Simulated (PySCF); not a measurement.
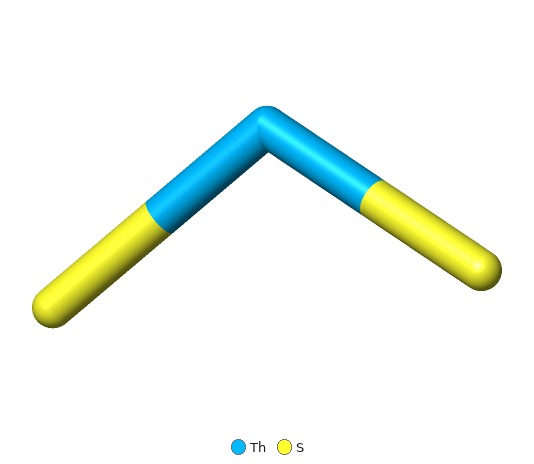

The species is neutral and a spin singlet. The computed structure is the end point of a B3LYP/RSC97/def2-SVP with core potentials optimisation.

What does the picture show?

The molecule is ThS₂. This geometry has C2v symmetry. Coordination: 1 Th bent.

The parts below concern this one geometry. Atoms keep their numbers from picture to picture.

### Dipole moment

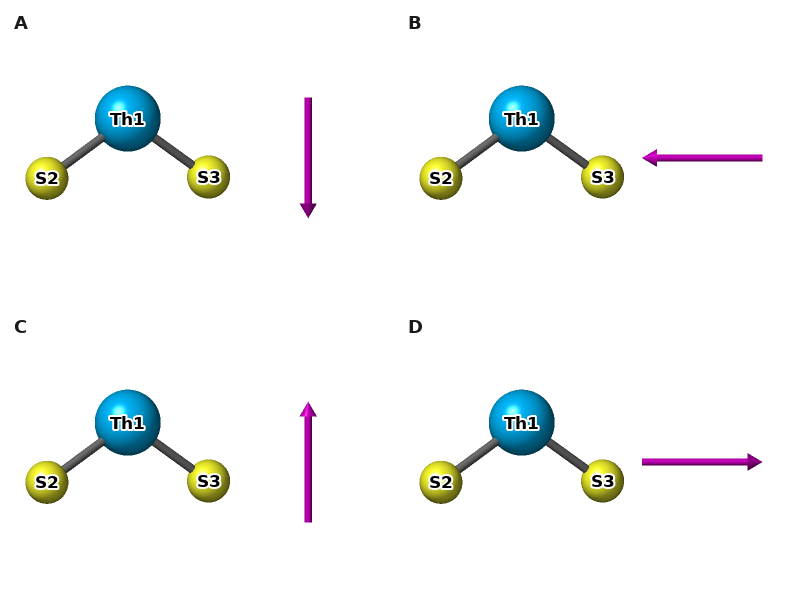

The same molecule four times, each with an arrow. Level of theory: RKS-based B3LYP, Th Stuttgart RSC 1997 with ECP60, S def2-SVP; scalar-relativistic core potentials; density fitting (PySCF 2.14.0).

> Which arrow points along the dipole moment, from the negative to the positive end?

C. The dipole moment is 7.96 D; it points from the side of S2, S3 to the side of Th1 (the outermost atoms at the two ends).

### Vibrations

Harmonic vibrations computed with RKS-based B3LYP, Th Stuttgart RSC 1997 with ECP60, S def2-SVP; scalar-relativistic core potentials; density fitting (PySCF 2.14.0) at a stationary point of the same level.

> How many vibrational modes are there, and where do they lie?

3 modes: 105, 433, 456 cm⁻¹.

### Thermal motion

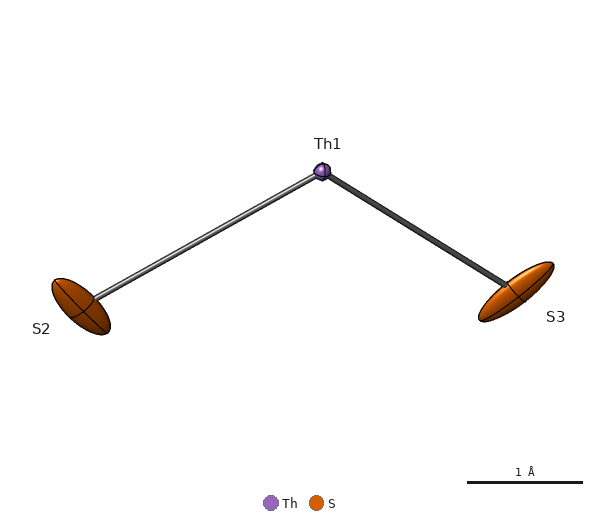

Displacement ellipsoids at the 50 % level, enlarged 2 times, from the internal vibrations of the free molecule (harmonic, no overall translation or rotation; no half-axis is drawn under 0.075 Å). Vibrations computed with RKS-based B3LYP, Th Stuttgart RSC 1997 with ECP60, S def2-SVP; scalar-relativistic core potentials; density fitting (PySCF 2.14.0). Temperature: 600 K.

Give the displacement parameters, one line for each set of equivalent atoms.

```csv
atom,U_eq (Å²),rms amplitudes (Å)
Th1,0.00026,"0.000, 0.007, 0.027"
"S2, S3",0.0065,"0.000, 0.046, 0.132"
```

The search tried a few shapes and spins; others may lie lower.

The PySCF run behind this (3 atoms in its input) took 30 s (wall time) on 4 threads (processor not recorded).
